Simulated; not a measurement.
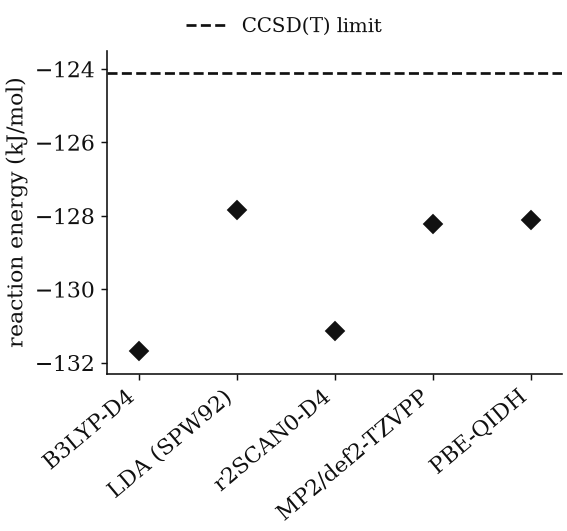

Electronic reaction energy of CH₈BNSi (CBN[SiH3]) + H₂O (O) → BSiNH₆O (OBN[SiH3]) + CH₄ (C) (SMILES in brackets) at several levels (functionals in def2-TZVPP unless a basis is named), isolated molecules at PBE0-D4 triple-zeta geometries, minima by their frequencies, no zero-point or thermal terms. The line is frozen-core CCSD(T) at the basis limit (MP2 extrapolated from triple and quadruple zeta, plus CCSD(T) less MP2 in a smaller set). PBE-QIDH holds a correlation term that converges slowly with the basis, so part of the distance to the limit is basis error. No dispersion term is added to PBE-QIDH. The distance of MP2/def2-TZVPP to the limit includes basis error.

> What range do the values span, the line included?

From −131.7 kJ/mol (B3LYP-D4) to −124.1 kJ/mol (CCSD(T) limit).

> Give the values.

```csv
level,kJ/mol,less CCSD(T) limit
B3LYP-D4,−131.7,−7.6
LDA (SPW92),−127.8,−3.7
r2SCAN0-D4,−131.1,−7.0
MP2/def2-TZVPP,−128.2,−4.1
PBE-QIDH,−128.1,−4.0
CCSD(T) limit,−124.1,0.0
```

Known limits of this run: one conformer of each flexible molecule.
